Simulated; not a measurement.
Geometry relaxation of C$_{2}$H$_{5}$NSi

The run: geometry relaxation of C$_{2}$H$_{5}$NSi, SMILES CC1=[SiH]N1. Method and program: RKS BHLYP-D4/6-31G.

It belongs to a series of runs on one base structure; here: end point A relaxed.

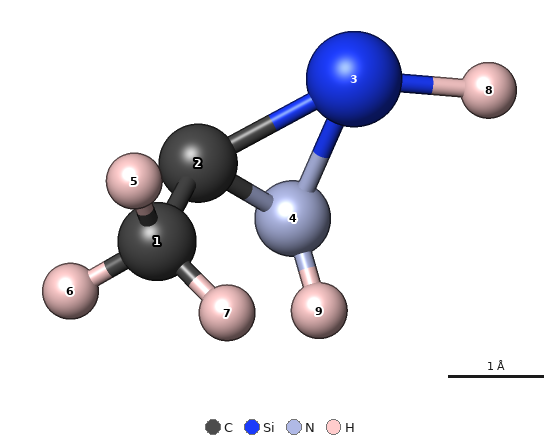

The starting structure (ball-and-stick view, seen at a tilt; atoms are numbered from 1 in the order of the input).

Input file
```yaml
crystal:
  periodic: [false, false, false]
  atoms:
    - { symbol: C, position_ang: [-0.12283, 1.06425, -0.73492] }
    - { symbol: C, position_ang: [-0.80026, -0.138, -0.13012] }
    - { symbol: Si, position_ang: [-0.02274, -1.83394, -0.02754] }
    - { symbol: "N", position_ang: [-0.31259, -0.55279, 1.13863] }
    - { symbol: H, position_ang: [-0.07383, 0.97807, -1.81785] }
    - { symbol: H, position_ang: [-0.7418, 1.93043, -0.49715] }
    - { symbol: H, position_ang: [0.88327, 1.24867, -0.34111] }
    - { symbol: H, position_ang: [0.849, -2.71948, 0.74883] }
    - { symbol: H, position_ang: [0.34177, 0.02279, 1.66123] }
basis:
  gaussian: { orbitals: "6-31G" }
hamiltonian:
  xc: bhlyp
  dispersion: d4
relax:
  f_tol: 0.015
  max_steps: 40
```

Run as:
```bash
dft run input.yaml --threads 1 --pin off --max-ram 2048MiB --backend cpu --events-out ev --progress --plain --runs-dir out
```

What the program printed
```
Error: YAML parse error: error: line 16 column 7: hamiltonian.xc: unknown variant `bhlyp`, expected one of `lda`, `lda-pw`, `pw92`, `pbe`, `pbesol`, `rpbe`, `revpbe`, `blyp`, `pbe0`, `revpbe0`, `b3lyp`, `b3lyp5`, `hse06`, `wpbeh`, `hiss`, `lc_wpbe`, `cam_b3lyp`, `hf`, `r2scan`, `r2scanh`, `r2scan0`, `r2scan50`
  --> <input>:16:7
   |
14 |   gaussian: { orbitals: "6-31G" }
15 | hamiltonian:
16 |   xc: bhlyp
   |       ^ hamiltonian.xc: unknown variant `bhlyp`, expected one of `lda`, `lda-pw`, `pw92`, `pbe`, `pbesol`, `rpbe`, `revpbe`, `blyp`, `pbe0`, `revpbe0`, `b3lyp`, `b3lyp5`, `hse06`, `wpbeh`, `hiss`, `lc_wpbe`, `cam_b3lyp`, `hf`, `r2scan`, `r2scanh`, `r2scan0`, `r2scan50`
17 |   dispersion: d4
18 | relax:
   |
```

Outcome

```csv
quantity,value
outcome,refused by the program
hardware,"1 thread of Arm Neoverse V1, 24 GiB of memory available, shared host"
```

What went wrong

The program refused the input: “YAML parse error: error: line 16 column 7: hamiltonian.xc: unknown variant `bhlyp`, expected one of `lda`, `lda-pw`, `pw92`, `pbe`, `pbesol`, `rpbe`, `revpbe`, `blyp`, `pbe0`, `revpbe0`, `b3lyp`, `b3lyp5`, `hse06`, `wpbeh`, `hiss`, `lc_wpbe`, `cam_b3lyp`, `hf`, `r2scan`, `r2scanh`, `r2scan0`, `r2scan50` --> …”

Run time: the BHLYP-D4/6-31G relaxation behind this (9 atoms in its input) lasted 0.47 s of wall time on one thread of Arm Neoverse V1. The machine was shared, and the program was a development build.
